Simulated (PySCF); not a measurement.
# CH₆B₂S: core binding energies at several levels of theory

Aim: compute the core binding energies of CH₆B₂S (`BBSC`) at several levels, and see how far they spread and what each costs.

The runs use PySCF 2.14.0, with density-fitted response routines of our own; the level of theory stands in each step. All values are computed, except where a source is named. Atoms count from 0, in the outputs and in this text.

**1. Starting geometry**

10 atoms, charge 0, multiplicity 1; geometry from: GFN2-xTB. The atoms were then displaced at random by about 0.01 Å, so the start is not that level's minimum.

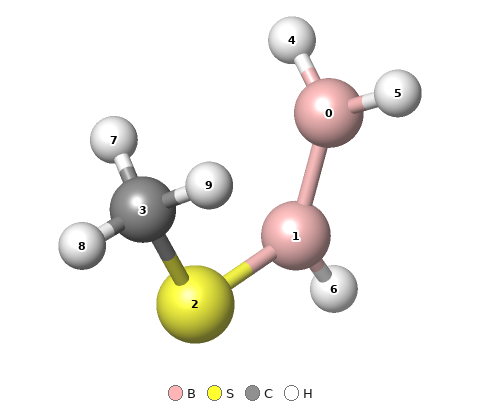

As it starts; boron pink, sulfur yellow, carbon grey, hydrogen white, atoms numbered.

**2. Optimising the geometry at PBE0-D3(BJ)/def2-SVP**

Job settings and geometry (Å):

```
{"job": {"xc": "PBE0", "basis": "def2-SVP", "d3": "d3bj", "grid": 1, "shake": 0.01, "kind": "geom"}, "charge": 0, "multiplicity": 1}
B     -1.531030    -0.408090     0.295640
B     -0.858340     0.068050    -1.112490
S      0.838240     0.463010    -1.292700
C      1.582090     0.230550     0.392190
H     -1.624760    -1.511480     0.620250
H     -2.016700     0.393770     1.044910
H     -1.416960     0.178810    -2.130640
H      1.417610    -0.795860     0.699590
H      2.606890     0.460490     0.363460
H      1.053390     0.899830     1.098740
```

Started as:

```console
> OMP_NUM_THREADS=1 python probes_run.py task.json out
```

One launch serves the whole session: the jobs run in the order shown.

The program printed:

```text
step   0  E = -489.12600789  max force = 0.048495
step   1  E = -489.13164197  max force = 0.012481
step   2  E = -489.13188510  max force = 0.001988
step   3  E = -489.13190039  max force = 0.000500
step   4  E = -489.13190248  max force = 0.000275
optimisation converged
```

It took 12 s on 1 thread of Arm Neoverse V1, shared host; peak memory 0.45 GiB.

Step by step:

```
step  energy from step 0 (eV)  largest force component (eV/Å)
   0                   0.0000                          2.4937
   1                  -0.1533                          0.6418
   2                  -0.1599                          0.1022
   3                  -0.1603                          0.0257
   4                  -0.1604                          0.0141
```

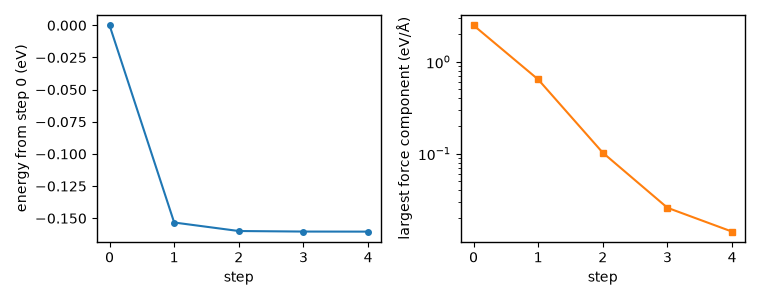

Energy and largest force along the relaxation.

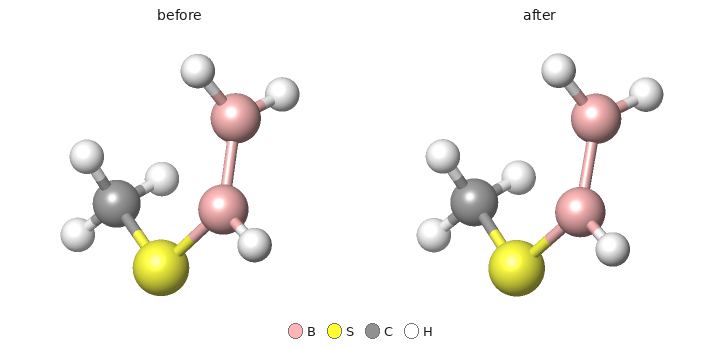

The geometry before (left) and after (right).

Distances of close pairs at the start and the end, largest changes first:

```
 bond  before (Å)  after (Å)  change (Å)
B0–H4       1.154      1.212      +0.058
C3–H8       1.051      1.098      +0.047
B1–H6       1.167      1.212      +0.046
S2–C3       1.856      1.820      -0.037
B0–B1       1.632      1.664      +0.032
B1–S2       1.751      1.767      +0.016
C3–H7       1.084      1.099      +0.015
B0–H5       1.200      1.213      +0.013
```

The next job starts from the end point, and lists it.

```
                         at the end point                value
  point group (found at 0.08 Å tolerance)                   Cs
rotational constants (GHz, main isotopes)  9.315, 4.375, 3.115
                        dipole moment (D)                 1.55
```

**3. Core-electron binding energies: SCAN, X2C**

Job settings and geometry (Å):

```
{"job": {"kind": "xps"}, "charge": 0, "multiplicity": 1}
B     -1.548383    -0.491612     0.188256
B     -0.755918    -0.024398    -1.198343
S      0.964278     0.359286    -1.321885
C      1.632633     0.133301     0.355323
H     -1.658075    -1.657525     0.502254
H     -2.055666     0.312834     0.940605
H     -1.329097     0.088072    -2.260529
H      1.509619    -0.907153     0.685979
H      2.704102     0.370079     0.322281
H      1.140884     0.812930     1.064714
```

Level: delta-SCF UKS SCAN, pcX-2 on the ionised atom, pcseg-1 elsewhere, spin-free X2C.

The program printed:

```text
ground state, core basis on atom 0 (B), 121 functions
  cycle   1  E = -490.49617847  |g| = 2.69e-01
  cycle   2  E = -490.49533082  |g| = 2.87e-01
  cycle   3  E = -490.52057086  |g| = 5.91e-02
  cycle   4  E = -490.52154154  |g| = 2.26e-02
  cycle   5  E = -490.52169734  |g| = 8.12e-03
  cycle   6  E = -490.52171586  |g| = 2.24e-03
  cycle   7  E = -490.52171699  |g| = 8.52e-04
  cycle   8  E = -490.52171787  |g| = 1.16e-04
  E(ground) = -490.54084969 Eh
hole in B 1s of atom 0
  cycle   1  E = -482.90626707  |g| = 1.14e+00
  cycle   2  E = -481.19541474  |g| = 1.84e+00
  cycle   3  E = -483.08319438  |g| = 5.43e-01
  cycle   4  E = -483.06450005  |g| = 5.44e-01
  cycle   5  E = -483.28304311  |g| = 1.93e-01
  cycle   6  E = -483.21210550  |g| = 3.38e-01
  cycle   7  E = -483.24084031  |g| = 2.76e-01
  cycle   8  E = -483.29626643  |g| = 1.58e-01
  cycle   9  E = -483.30185509  |g| = 1.33e-01
  cycle  10  E = -483.31188635  |g| = 8.14e-02
  cycle  11  E = -483.30347256  |g| = 1.27e-01
  cycle  12  E = -483.30638625  |g| = 1.13e-01
  cycle  13  E = -483.30530895  |g| = 1.19e-01
  cycle  14  E = -483.30831902  |g| = 1.03e-01
  cycle  15  E = -483.31566365  |g| = 4.30e-02
  cycle  16  E = -483.29730294  |g| = 1.58e-01
  cycle  17  E = -483.28895095  |g| = 1.85e-01
  cycle  18  E = -483.30755449  |g| = 1.11e-01
  cycle  19  E = -483.31431646  |g| = 6.00e-02
  cycle  20  E = -483.31589514  |g| = 3.99e-02
  cycle  21  E = -483.31722959  |g| = 5.22e-03
  cycle  22  E = -483.31722636  |g| = 6.99e-03
  cycle  23  E = -483.31718932  |g| = 9.95e-03
  cycle  24  E = -483.31725759  |g| = 3.46e-03
  cycle  25  E = -483.31725984  |g| = 2.67e-03
  cycle  26  E = -483.31726238  |g| = 2.30e-03
  cycle  27  E = -483.31726445  |g| = 1.61e-03
  cycle  28  E = -483.31726447  |g| = 1.42e-03
  cycle  29  E = -483.31726474  |g| = 1.37e-03
  cycle  30  E = -483.31726706  |g| = 2.95e-04
  E(ion) = -483.33638369 Eh   <S^2> = 0.9981   hole on atom = 1.000   binding energy = 196.044 eV
ground state, core basis on atom 1 (B), 121 functions
  cycle   1  E = -490.52365302  |g| = 5.33e-02
  cycle   2  E = -490.52311911  |g| = 5.06e-02
  cycle   3  E = -490.52377103  |g| = 2.42e-02
  cycle   4  E = -490.52396145  |g| = 6.76e-03
  cycle   5  E = -490.52397543  |g| = 5.91e-04
  cycle   6  E = -490.52397743  |g| = 2.03e-04
  E(ground) = -490.54267269 Eh
hole in B 1s of atom 1
  cycle   1  E = -482.91608591  |g| = 1.17e+00
  cycle   2  E = -481.47818924  |g| = 1.86e+00
  cycle   3  E = -483.14612623  |g| = 5.23e-01
  cycle   4  E = -483.22746421  |g| = 4.04e-01
  cycle   5  E = -483.34044544  |g| = 7.84e-02
  cycle   6  E = -483.34391246  |g| = 4.20e-02
  cycle   7  E = -483.34512116  |g| = 1.57e-02
  cycle   8  E = -483.34537438  |g| = 9.23e-03
  cycle   9  E = -483.34551468  |g| = 6.21e-03
  cycle  10  E = -483.34560433  |g| = 3.05e-03
  cycle  11  E = -483.34561827  |g| = 1.11e-03
  cycle  12  E = -483.34561947  |g| = 4.17e-04
  E(ion) = -483.36547052 Eh   <S^2> = 0.8810   hole on atom = 1.000   binding energy = 195.302 eV
ground state, core basis on atom 2 (S), 132 functions
  cycle   1  E = -490.68004497  |g| = 4.05e-01
  cycle   2  E = -490.68002575  |g| = 3.53e-02
  cycle   3  E = -490.67962504  |g| = 4.84e-02
  cycle   4  E = -490.68029914  |g| = 6.15e-03
  cycle   5  E = -490.68030474  |g| = 2.31e-03
  cycle   6  E = -490.68030778  |g| = 2.70e-04
  E(ground) = -490.68366481 Eh
hole in S 1s of atom 2
  cycle   1  E = -398.43367396  |g| = 5.08e+00
  cycle   2  E = -398.46752025  |g| = 2.29e+00
  cycle   3  E = -397.43145327  |g| = 1.84e+00
  cycle   4  E = -399.59788796  |g| = 2.82e-01
  cycle   5  E = -399.62738356  |g| = 2.04e-01
  cycle   6  E = -399.65171280  |g| = 5.67e-02
  cycle   7  E = -399.65354980  |g| = 1.73e-02
  cycle   8  E = -399.65370130  |g| = 5.32e-03
  cycle   9  E = -399.65371501  |g| = 1.57e-03
  cycle  10  E = -399.65371725  |g| = 2.36e-04
  E(ion) = -399.64854026 Eh   <S^2> = 0.7515   hole on atom = 1.000   binding energy = 2477.192 eV
hole in S 2p of atom 2
  cycle   1  E = -483.98670368  |g| = 1.53e+00
  cycle   2  E = -483.68995871  |g| = 1.42e+00
  cycle   3  E = -484.34275350  |g| = 3.73e-01
  cycle   4  E = -484.42382410  |g| = 1.26e-01
  cycle   5  E = -484.43126511  |g| = 5.73e-02
  cycle   6  E = -484.43322961  |g| = 1.35e-02
  cycle   7  E = -484.43332225  |g| = 6.84e-03
  cycle   8  E = -484.43334643  |g| = 2.01e-03
  cycle   9  E = -484.43335053  |g| = 9.88e-04
  cycle  10  E = -484.43335121  |g| = 2.60e-04
  E(ion) = -484.44185082 Eh   <S^2> = 0.7549   hole on atom = 1.001   binding energy = 169.848 eV
  2p3/2 = 169.304 eV   2p1/2 = 170.540 eV
ground state, core basis on atom 3 (C), 121 functions
  cycle   1  E = -490.53103862  |g| = 6.49e-02
  cycle   2  E = -490.53032207  |g| = 5.82e-02
  cycle   3  E = -490.53108031  |g| = 2.95e-02
  cycle   4  E = -490.53135612  |g| = 6.00e-03
  cycle   5  E = -490.53136761  |g| = 7.71e-04
  cycle   6  E = -490.53136877  |g| = 9.32e-05
  E(ground) = -490.54858999 Eh
hole in C 1s of atom 3
  cycle   1  E = -479.24595506  |g| = 1.50e+00
  cycle   2  E = -478.21995185  |g| = 1.98e+00
  cycle   3  E = -479.69949477  |g| = 4.52e-01
  cycle   4  E = -479.75733817  |g| = 2.91e-01
  cycle   5  E = -479.81626309  |g| = 6.88e-02
  cycle   6  E = -479.81865674  |g| = 1.76e-02
  cycle   7  E = -479.81885683  |g| = 6.69e-03
  cycle   8  E = -479.81889462  |g| = 2.38e-03
  cycle   9  E = -479.81890033  |g| = 1.28e-03
  cycle  10  E = -479.81890262  |g| = 2.79e-04
  E(ion) = -479.83685786 Eh   <S^2> = 0.7749   hole on atom = 1.000   binding energy = 291.481 eV
```

It took 24 s on 1 thread of Arm Neoverse V1, shared host; peak memory 0.48 GiB.

Binding energies by hole, beside the orbital energy of the ground state; the difference holds orbital relaxation and, for a density functional, its self-interaction error:

```
     hole  stands for                environment  ΔSCF (eV; 2p as the shell's mean)  −ε (eV)   ⟨S²⟩
B1s on B0          B0     boron bonded to B, 2 H                  196.04 (doubtful)    180.3  0.998
B1s on B1          B1    boron bonded to B, S, H                  195.30 (doubtful)    180.1  0.881
S1s on S2          S2      sulfur bonded to C, B                            2477.19   2415.2  0.752
S2p on S2          S2      sulfur bonded to C, B                             169.72    158.3  0.755
C1s on C3          C3  methyl carbon bonded to S                             291.48    274.7  0.775
```

Doubtful: the ion did not converge, its hole moved, or its ⟨S²⟩ is well above 0.75.

With the spin-orbit splitting: S2 2p3/2 169.30, 2p1/2 170.54 eV. The table gives each 2p level as the mean over the whole 2p shell (two parts 2p3/2, one part 2p1/2), which differs a little from the single hole in the log.

**4. Core-electron binding energies: B3LYP, X2C**

Same as in step 3 but for these lines:

```diff
@@ -1,2 +1,2 @@
-{"job": {"kind": "xps"}, "charge": 0, "multiplicity": 1}
+{"job": {"kind": "xps", "xc": "B3LYP"}, "charge": 0, "multiplicity": 1}
 B     -1.548383    -0.491612     0.188256
```

With the program's defaults for keys left out, this is: delta-SCF UKS B3LYP, pcX-2 on the ionised atom, pcseg-1 elsewhere, spin-free X2C.

The program printed:

```text
ground state, core basis on atom 0 (B), 121 functions
  cycle   1  E = -490.57999515  |g| = 2.07e-01
  cycle   2  E = -490.58653727  |g| = 1.69e-01
  cycle   3  E = -490.59551908  |g| = 3.55e-02
  cycle   4  E = -490.59584045  |g| = 1.46e-02
  cycle   5  E = -490.59590779  |g| = 3.48e-03
  cycle   6  E = -490.59591153  |g| = 6.99e-04
  cycle   7  E = -490.59591255  |g| = 3.12e-04
  E(ground) = -490.59596749 Eh
hole in B 1s of atom 0
  cycle   1  E = -482.96714737  |g| = 1.15e+00
  cycle   2  E = -481.35742163  |g| = 1.80e+00
  cycle   3  E = -483.17315697  |g| = 5.14e-01
  cycle   4  E = -483.35247851  |g| = 1.98e-01
  cycle   5  E = -483.37088188  |g| = 1.01e-01
  cycle   6  E = -483.37819141  |g| = 2.51e-02
  cycle   7  E = -483.37866849  |g| = 7.93e-03
  cycle   8  E = -483.37871780  |g| = 3.56e-03
  cycle   9  E = -483.37873888  |g| = 1.45e-03
  cycle  10  E = -483.37874934  |g| = 7.83e-04
  cycle  11  E = -483.37875239  |g| = 4.16e-04
  E(ion) = -483.37879347 Eh   <S^2> = 0.7832   hole on atom = 1.000   binding energy = 196.389 eV
ground state, core basis on atom 1 (B), 121 functions
  cycle   1  E = -490.59712348  |g| = 3.25e-02
  cycle   2  E = -490.59710260  |g| = 1.41e-02
  cycle   3  E = -490.59711522  |g| = 1.27e-02
  cycle   4  E = -490.59716924  |g| = 1.64e-03
  cycle   5  E = -490.59716998  |g| = 1.26e-04
  E(ground) = -490.59712350 Eh
hole in B 1s of atom 1
  cycle   1  E = -482.97391006  |g| = 1.17e+00
  cycle   2  E = -481.78470477  |g| = 1.77e+00
  cycle   3  E = -483.26135530  |g| = 4.62e-01
  cycle   4  E = -483.35997559  |g| = 2.65e-01
  cycle   5  E = -483.40702398  |g| = 4.05e-02
  cycle   6  E = -483.40811910  |g| = 1.72e-02
  cycle   7  E = -483.40835064  |g| = 6.40e-03
  cycle   8  E = -483.40843590  |g| = 3.61e-03
  cycle   9  E = -483.40852328  |g| = 2.02e-03
  cycle  10  E = -483.40855583  |g| = 7.67e-04
  cycle  11  E = -483.40855687  |g| = 3.09e-04
  E(ion) = -483.40843961 Eh   <S^2> = 0.8089   hole on atom = 1.000   binding energy = 195.614 eV
ground state, core basis on atom 2 (S), 132 functions
  cycle   1  E = -490.73971806  |g| = 2.23e-01
  cycle   2  E = -490.73981442  |g| = 4.00e-02
  cycle   3  E = -490.73981769  |g| = 2.75e-02
  cycle   4  E = -490.73995300  |g| = 7.38e-03
  cycle   5  E = -490.73997092  |g| = 1.47e-03
  cycle   6  E = -490.73997144  |g| = 8.91e-05
  E(ground) = -490.74005077 Eh
hole in S 1s of atom 2
  cycle   1  E = -398.57469074  |g| = 5.14e+00
  cycle   2  E = -398.87808477  |g| = 2.20e+00
  cycle   3  E = -399.33098906  |g| = 9.29e-01
  cycle   4  E = -399.73600840  |g| = 2.85e-01
  cycle   5  E = -399.77967164  |g| = 6.82e-02
  cycle   6  E = -399.78220890  |g| = 1.95e-02
  cycle   7  E = -399.78241354  |g| = 2.07e-03
  cycle   8  E = -399.78241630  |g| = 7.02e-04
  cycle   9  E = -399.78241668  |g| = 3.44e-04
  E(ion) = -399.78247983 Eh   <S^2> = 0.7516   hole on atom = 1.000   binding energy = 2475.082 eV
hole in S 2p of atom 2
  cycle   1  E = -484.07516707  |g| = 1.52e+00
  cycle   2  E = -483.99056713  |g| = 1.27e+00
  cycle   3  E = -484.47703606  |g| = 2.22e-01
  cycle   4  E = -484.50379351  |g| = 8.60e-02
  cycle   5  E = -484.50761663  |g| = 2.52e-02
  cycle   6  E = -484.50797516  |g| = 2.91e-03
  cycle   7  E = -484.50797868  |g| = 1.32e-03
  cycle   8  E = -484.50798147  |g| = 4.98e-04
  E(ion) = -484.50801459 Eh   <S^2> = 0.7529   hole on atom = 1.001   binding energy = 169.582 eV
  2p3/2 = 169.085 eV   2p1/2 = 170.308 eV
ground state, core basis on atom 3 (C), 121 functions
  cycle   1  E = -490.60338717  |g| = 4.22e-02
  cycle   2  E = -490.60334826  |g| = 1.77e-02
  cycle   3  E = -490.60334866  |g| = 1.72e-02
  cycle   4  E = -490.60343943  |g| = 9.11e-04
  cycle   5  E = -490.60343890  |g| = 1.91e-04
  E(ground) = -490.60333925 Eh
hole in C 1s of atom 3
  cycle   1  E = -479.32461559  |g| = 1.51e+00
  cycle   2  E = -478.58560061  |g| = 1.86e+00
  cycle   3  E = -479.83687562  |g| = 3.21e-01
  cycle   4  E = -479.87680933  |g| = 1.34e-01
  cycle   5  E = -479.88838431  |g| = 3.55e-02
  cycle   6  E = -479.88914903  |g| = 6.63e-03
  cycle   7  E = -479.88918113  |g| = 2.03e-03
  cycle   8  E = -479.88918656  |g| = 8.59e-04
  cycle   9  E = -479.88918731  |g| = 2.99e-04
  E(ion) = -479.88920422 Eh   <S^2> = 0.7623   hole on atom = 1.000   binding energy = 291.546 eV
```

Run time: 23 s. Hardware: 1 thread of Arm Neoverse V1, shared host; peak memory 0.56 GiB.

Binding energies by hole, beside the orbital energy of the ground state; the difference holds orbital relaxation and, for a density functional, its self-interaction error:

```
     hole  stands for                environment  ΔSCF (eV; 2p as the shell's mean)  −ε (eV)   ⟨S²⟩
B1s on B0          B0     boron bonded to B, 2 H                             196.39    183.9  0.783
B1s on B1          B1    boron bonded to B, S, H                             195.61    183.7  0.809
S1s on S2          S2      sulfur bonded to C, B                            2475.08   2425.3  0.752
S2p on S2          S2      sulfur bonded to C, B                             169.49    160.5  0.753
C1s on C3          C3  methyl carbon bonded to S                             291.55    278.0  0.762
```

With the spin-orbit splitting: S2 2p3/2 169.08, 2p1/2 170.31 eV. The table gives each 2p level as the mean over the whole 2p shell (two parts 2p3/2, one part 2p1/2), which differs a little from the single hole in the log.

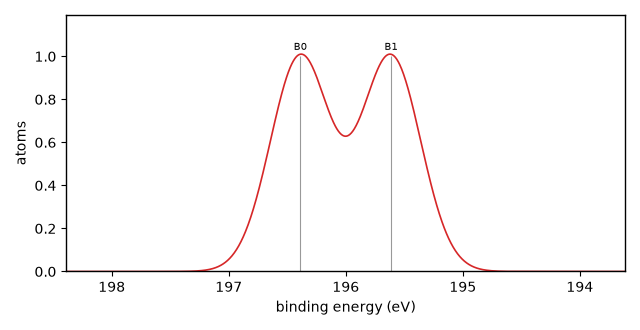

The B1s photoelectron lines, weighted by the number of atoms. Lines are broadened to a width of 0.60 eV (Gaussian).

**5. Core holes by ΔSCF: PBE0, X2C**

Same as in step 4 but for these lines:

```diff
@@ -1,2 +1,2 @@
-{"job": {"kind": "xps", "xc": "B3LYP"}, "charge": 0, "multiplicity": 1}
+{"job": {"kind": "xps", "xc": "PBE0"}, "charge": 0, "multiplicity": 1}
 B     -1.548383    -0.491612     0.188256
```

Level: delta-SCF UKS PBE0, pcX-2 on the ionised atom, pcseg-1 elsewhere, spin-free X2C.

The program printed:

```text
ground state, core basis on atom 0 (B), 121 functions
  cycle   1  E = -490.28099438  |g| = 1.77e-01
  cycle   2  E = -490.28816201  |g| = 1.19e-01
  cycle   3  E = -490.29284473  |g| = 2.71e-02
  cycle   4  E = -490.29303956  |g| = 1.20e-02
  cycle   5  E = -490.29308718  |g| = 2.91e-03
  cycle   6  E = -490.29308878  |g| = 5.32e-04
  cycle   7  E = -490.29308935  |g| = 1.96e-04
  E(ground) = -490.29306627 Eh
hole in B 1s of atom 0
  cycle   1  E = -482.68740587  |g| = 1.15e+00
  cycle   2  E = -481.20010525  |g| = 1.71e+00
  cycle   3  E = -482.89011364  |g| = 5.16e-01
  cycle   4  E = -483.08012708  |g| = 1.64e-01
  cycle   5  E = -483.09163891  |g| = 8.92e-02
  cycle   6  E = -483.09719490  |g| = 2.37e-02
  cycle   7  E = -483.09763391  |g| = 9.20e-03
  cycle   8  E = -483.09771600  |g| = 4.64e-03
  cycle   9  E = -483.09776417  |g| = 2.39e-03
  cycle  10  E = -483.09779727  |g| = 1.07e-03
  cycle  11  E = -483.09780280  |g| = 5.32e-04
  cycle  12  E = -483.09780413  |g| = 2.58e-04
  E(ion) = -483.09776746 Eh   <S^2> = 0.8067   hole on atom = 1.000   binding energy = 195.794 eV
ground state, core basis on atom 1 (B), 121 functions
  cycle   1  E = -490.29501271  |g| = 4.51e-02
  cycle   2  E = -490.29500603  |g| = 1.23e-02
  cycle   3  E = -490.29499758  |g| = 1.32e-02
  cycle   4  E = -490.29505515  |g| = 1.39e-03
  cycle   5  E = -490.29505564  |g| = 8.81e-05
  E(ground) = -490.29493075 Eh
hole in B 1s of atom 1
  cycle   1  E = -482.69483096  |g| = 1.17e+00
  cycle   2  E = -481.69217661  |g| = 1.66e+00
  cycle   3  E = -482.99041413  |g| = 4.48e-01
  cycle   4  E = -483.09474631  |g| = 2.20e-01
  cycle   5  E = -483.12702912  |g| = 3.55e-02
  cycle   6  E = -483.12802423  |g| = 1.48e-02
  cycle   7  E = -483.12828662  |g| = 7.46e-03
  cycle   8  E = -483.12847503  |g| = 5.47e-03
  cycle   9  E = -483.12874549  |g| = 3.02e-03
  cycle  10  E = -483.12879090  |g| = 1.58e-03
  cycle  11  E = -483.12879221  |g| = 3.39e-04
  E(ion) = -483.12860293 Eh   <S^2> = 0.8649   hole on atom = 1.000   binding energy = 195.006 eV
ground state, core basis on atom 2 (S), 132 functions
  cycle   1  E = -490.43820352  |g| = 2.77e-01
  cycle   2  E = -490.43826203  |g| = 3.31e-02
  cycle   3  E = -490.43821221  |g| = 2.82e-02
  cycle   4  E = -490.43838298  |g| = 6.27e-03
  cycle   5  E = -490.43839517  |g| = 8.95e-04
  cycle   6  E = -490.43839651  |g| = 6.90e-05
  E(ground) = -490.43850705 Eh
hole in S 1s of atom 2
  cycle   1  E = -398.29557324  |g| = 5.13e+00
  cycle   2  E = -398.73044138  |g| = 2.06e+00
  cycle   3  E = -399.19272567  |g| = 7.79e-01
  cycle   4  E = -399.47199779  |g| = 2.36e-01
  cycle   5  E = -399.50191242  |g| = 5.06e-02
  cycle   6  E = -399.50327475  |g| = 1.38e-02
  cycle   7  E = -399.50337264  |g| = 2.22e-03
  cycle   8  E = -399.50337491  |g| = 8.55e-04
  cycle   9  E = -399.50337578  |g| = 2.34e-04
  E(ion) = -399.50345995 Eh   <S^2> = 0.7516   hole on atom = 1.000   binding energy = 2474.469 eV
hole in S 2p of atom 2
  cycle   1  E = -483.78026845  |g| = 1.51e+00
  cycle   2  E = -483.77567956  |g| = 1.17e+00
  cycle   3  E = -484.18878520  |g| = 1.96e-01
  cycle   4  E = -484.20981875  |g| = 7.31e-02
  cycle   5  E = -484.21257910  |g| = 2.06e-02
  cycle   6  E = -484.21281403  |g| = 2.55e-03
  cycle   7  E = -484.21281737  |g| = 1.23e-03
  cycle   8  E = -484.21281925  |g| = 4.73e-04
  E(ion) = -484.21287208 Eh   <S^2> = 0.7534   hole on atom = 1.001   binding energy = 169.408 eV
  2p3/2 = 168.915 eV   2p1/2 = 170.135 eV
ground state, core basis on atom 3 (C), 121 functions
  cycle   1  E = -490.30122876  |g| = 5.78e-02
  cycle   2  E = -490.30121899  |g| = 1.41e-02
  cycle   3  E = -490.30120740  |g| = 1.55e-02
  cycle   4  E = -490.30127423  |g| = 1.12e-03
  cycle   5  E = -490.30127451  |g| = 1.71e-04
  E(ground) = -490.30114253 Eh
hole in C 1s of atom 3
  cycle   1  E = -479.04266131  |g| = 1.51e+00
  cycle   2  E = -478.47368168  |g| = 1.73e+00
  cycle   3  E = -479.55953250  |g| = 3.05e-01
  cycle   4  E = -479.59805189  |g| = 1.11e-01
  cycle   5  E = -479.60581108  |g| = 2.96e-02
  cycle   6  E = -479.60635323  |g| = 5.92e-03
  cycle   7  E = -479.60638129  |g| = 2.09e-03
  cycle   8  E = -479.60638763  |g| = 9.26e-04
  cycle   9  E = -479.60638968  |g| = 2.99e-04
  E(ion) = -479.60636241 Eh   <S^2> = 0.7664   hole on atom = 1.000   binding energy = 291.020 eV
```

Run time: 22 s. Hardware: 1 thread of Arm Neoverse V1, shared host; peak memory 0.56 GiB.

The holes in one table. −ε is the ground-state orbital energy:

```
     hole  stands for                environment  ΔSCF (eV; 2p as the shell's mean)  −ε (eV)   ⟨S²⟩
B1s on B0          B0     boron bonded to B, 2 H                             195.79    184.9  0.807
B1s on B1          B1    boron bonded to B, S, H                  195.01 (doubtful)    184.7  0.865
S1s on S2          S2      sulfur bonded to C, B                            2474.47   2430.0  0.752
S2p on S2          S2      sulfur bonded to C, B                             169.32    161.7  0.753
C1s on C3          C3  methyl carbon bonded to S                             291.02    279.4  0.766
```

Doubtful: the ion did not converge, its hole moved, or its ⟨S²⟩ is well above 0.75.

With the spin-orbit splitting: S2 2p3/2 168.92, 2p1/2 170.13 eV. The table gives each 2p level as the mean over the whole 2p shell (two parts 2p3/2, one part 2p1/2), which differs a little from the single hole in the log.

[end of part 1 of 3]
